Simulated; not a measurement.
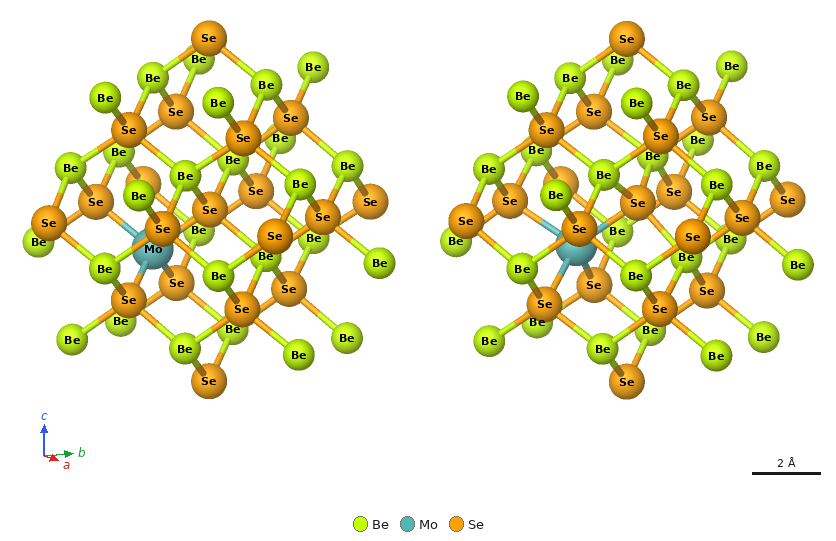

Two geometries of a defect cell of composition Be31MoSe32 (cell charge −1), drawn at one scale. One is the start of a relaxation, the other its converged end. Style: ball-and-stick. Shown: the atoms within 5.8 Å of the atom that moves most (axes of the cell of the calculation (origin shifted)), slightly off an axis.

Computed with DFT, PBEsol, PAW, plane waves. Settings: plane-wave cutoff 420 eV; k-point mesh 1 × 1 × 1; mesh shifted by (0.25, 0.25, 0.25); collinear spin; atoms relaxed in a fixed cell; force threshold 0.03 eV/Å; at most 80 steps.

Which of the two is the end point?

Answer. The right one is the relaxed one. The atoms of the start lie slightly off their symmetric places, so part of the fall in energy undoes that. The atom that moves furthest is a Se atom (0.40 Å along [1 1 1]). Largest moves by element: Se 0.40 Å, Mo 0.21 Å, Be 0.12 Å. The cell doesn't change. Some distances before and after: Mo–Se 2.193 → 2.430 Å, Mo–Se 2.215 → 2.430 Å, Mo–Se 2.220 → 2.413 Å, Mo–Se 2.250 → 2.430 Å. Among the angles between lasting bonds that change: Se–Be–Se 109.6° → 99.6°, Be–Se–Mo 109.8° → 100.1°, Se–Be–Se 108.3° → 99.6°. The energy falls by 1.958 eV per cell of the calculation in 4 geometry steps. The largest force component goes from 3.1 to 0.021 eV/Å.

Limits of the set-up: the cell is charged, on a uniform background, and energies carry no finite-size correction.

Cost: the PBEsol relaxation behind this (64 atoms in its input) needed 7.6 s on one NVIDIA GB200 GPU, with 8 threads of Arm Neoverse V2. Command: `dft run in.yaml --threads 8 --pin off --max-ram 118750MiB --runs-dir r --events-out ev --progress --plain --backend cuda --devices 0, --max-vram 170GiB`. The host was shared, and the program was a development build.
